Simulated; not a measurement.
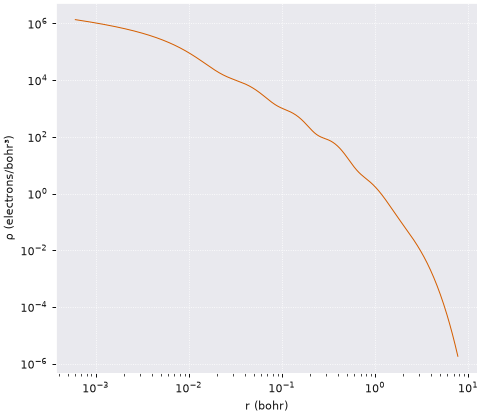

Bi⁺ (Z = 83, 82 electrons) in the configuration [Xe] 4f14 5d10 6s2 6p2 (both spins equally filled). All numbers are computed, not measured: scalar-relativistic Kohn-Sham, r2SCAN, spin-polarised, spherical densities, finite nucleus (the in-house radial solver).

```
Z 83
configuration [Hg] 6p1 6p1
relativity scalar-relativistic
functional r2scan,r2scan
spin polarised
nucleus finite rms 5.5211 fm
c 137.035999084
```

Launched within a batch that task.json describes:
```bash
python run_ks.py task.json out
```

The plot shows the electron density ρ(r) on a logarithmic scale.

**Read the plot.**

The density falls from 1.4×10⁶ electrons/bohr³ at the inner end (r = 0.00060 bohr) to 0.001 at r = 4.33 bohr, a common measure of the size of an atom or ion. The highest occupied orbital, 6p (⟨r⟩ = 2.78 bohr, −11.5 eV), is also the most diffuse and sets the fall-off far out: over the last part drawn ln ρ falls by 1.8 per bohr, against 2√(−2ε) = 1.8 for the pure exponential. The steps in the slope mark the shells; the radial density has its minima at 0.020, 0.087 and 0.25 bohr.

Timing: the run behind this took 0.26 s of wall time on one thread of Arm Neoverse V2. The host was shared with other jobs.
